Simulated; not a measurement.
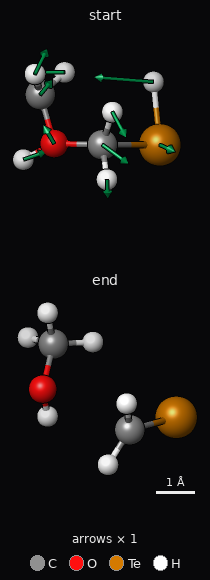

The structure of C₂H₆OTe before (top) and after (bottom) a relaxation, at one scale. The green arrows give the displacements, at their true length.

Style: ball-and-stick. Shown at a tilt.

The run was meant to prepare an end point of a later path (hydrogen shift) calculation, from a guessed geometry; whether the relaxed structure still is that end point isn't judged here.

Level of theory: RKS PBE-D4/def2-SVP.

The input:
```yaml
crystal:
  periodic: [false, false, false]
  atoms:
    - { symbol: C, position_ang: [-0.8175, 0.923, 0.2076] }
    - { symbol: O, position_ang: [-0.8782, -0.4079, 0.5154] }
    - { symbol: C, position_ang: [0.4071, -0.9202, 0.4638] }
    - { symbol: Te, position_ang: [0.9685, -1.6664, -1.487] }
    - { symbol: H, position_ang: [-0.4135, 1.1448, -0.8215] }
    - { symbol: H, position_ang: [-1.85692, -0.48929, 0.64023] }
    - { symbol: H, position_ang: [-0.3066, 1.5568, 0.9805] }
    - { symbol: H, position_ang: [1.2573, -0.1767, 0.7977] }
    - { symbol: H, position_ang: [0.4962, -1.7661, 1.217] }
    - { symbol: H, position_ang: [1.2839, -0.0837, -2.0312] }
basis:
  gaussian: { orbitals: def2-SVP }
hamiltonian:
  xc: pbe
  dispersion: d4
relax:
  f_tol: 0.02
  max_steps: 50
```

Command:
```bash
dft run input.yaml --threads 2 --pin off --max-ram 3072MiB --backend cpu --events-out ev --progress --plain --runs-dir out
```

Question: Describe what moved and what it gained.

Answer: After 29 accepted moves (32 points after the start) the energy has fallen by 4.513 eV. The largest force component goes from 5.9 to 0.015 eV/Å. The line search rejected the trial steps at points 18, 25, 29 of the run, counted from 0. The forces were under the threshold at step 23 (counted from 0), but the run went on from there. The largest move after the best rigid fit is that of H10, 1.67 Å. Largest moves by element: H 1.67 Å, C 0.97 Å, O 0.63 Å, Te 0.60 Å. Near-neighbour distances that change, for instance: C1–H10 3.231 → 1.120 Å, Te4–H10 1.703 → 3.005 Å, O2–C3 1.385 → 2.649 Å, C1–C3 2.228 → 3.352 Å. New bonds form: C1–H10 (3.23 → 1.12 Å). Bonds break: O2–C3 (1.38 → 2.65 Å), Te4–H10 (1.70 → 3.01 Å). Bond angles that change, for instance: Te4–C3–H8 106.6° → 122.0°, Te4–C3–H9 108.7° → 122.1°, H8–C3–H9 103.0° → 115.7°. Cost: 45 s on 2 threads of Intel(R) Xeon(R) Platinum 8488C (Sapphire Rapids), with other jobs on the host, peak memory 0.15 GiB.
